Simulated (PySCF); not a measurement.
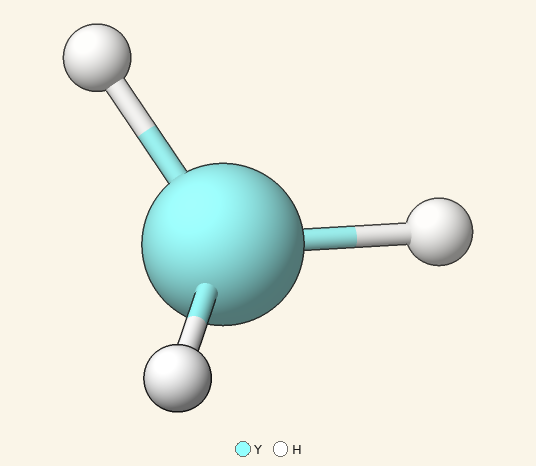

A ball-and-stick model of a molecule.

Charge 0, singlet. The computed structure is the end point of a PBE0/x2c-TZVP (spin-free X2C) optimisation.

Describe the molecule.

Formula YH3. The point group is C3v.

More results for the same structure follow; atom numbers are the same in all pictures, views and colours differ.

Geometry

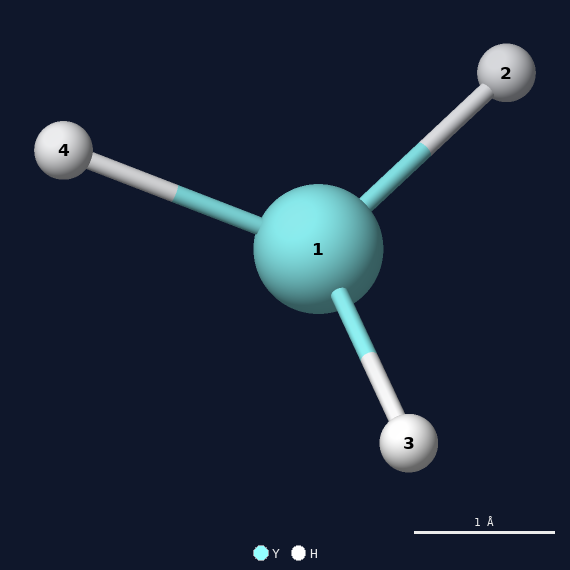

Which atoms are bonded, and how long are the bonds?

| bond | length (Å) |
| --- | --- |
| Y1–H2 | 1.975 |
| Y1–H3 | 1.975 |
| Y1–H4 | 1.975 |

Electronic properties

Method: RKS-based PBE0, Y x2c-TZVPall, H x2c-TZVPall; spin-free X2C-1e, Gaussian nucleus; density fitting (PySCF 2.14.0).

What does the calculation give?

- dipole moment: 2.72 D
- HOMO energy (Kohn–Sham orbital): −7.09 eV
- LUMO energy (Kohn–Sham orbital): −2.14 eV
- HOMO–LUMO gap: 4.96 eV
- mean static polarisability: 49.5 bohr³
- ideal-gas entropy at 298 K (rigid rotor, harmonic): 243.4 J/(mol K)
- harmonic zero-point energy: 34.4 kJ/mol

Vibrations

Harmonic vibrations computed with RKS-based PBE0, Y x2c-TZVPall, H x2c-TZVPall; spin-free X2C-1e, Gaussian nucleus; density fitting (PySCF 2.14.0) at a stationary point of the same level.

How many vibrational modes are there, and where do they lie?

6 modes: 192, 568, 568, 1451, 1451, 1523 cm⁻¹.

Charges

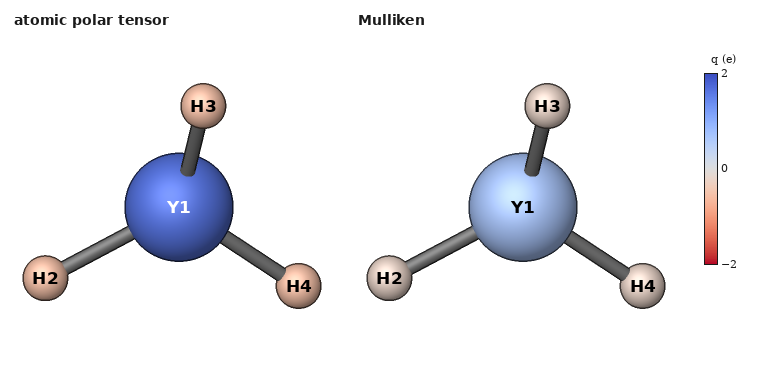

Atomic charges of one calculation by 2 schemes, on one colour scale. Computed with PBE0/x2c-TZVP (spin-free X2C) (PySCF 2.14.0).

Which scheme gives the most polar picture (largest mean size of the charges)?

The atomic polar tensor charges are the largest in size here.

List the charges (e), one line for each set of equivalent atoms.

| atom | atomic polar tensor | Mulliken |
| --- | --- | --- |
| Y1 | 1.62 | 0.65 |
| H2, H3, H4 | −0.54 | −0.22 |

Mulliken values depend strongly on the basis set and can even reverse the polarity of a bond. The search tried a few shapes and spins; others may lie lower.

The PySCF run behind this (4 atoms in its input) needed 14 s of wall time on 4 threads (processor not recorded).
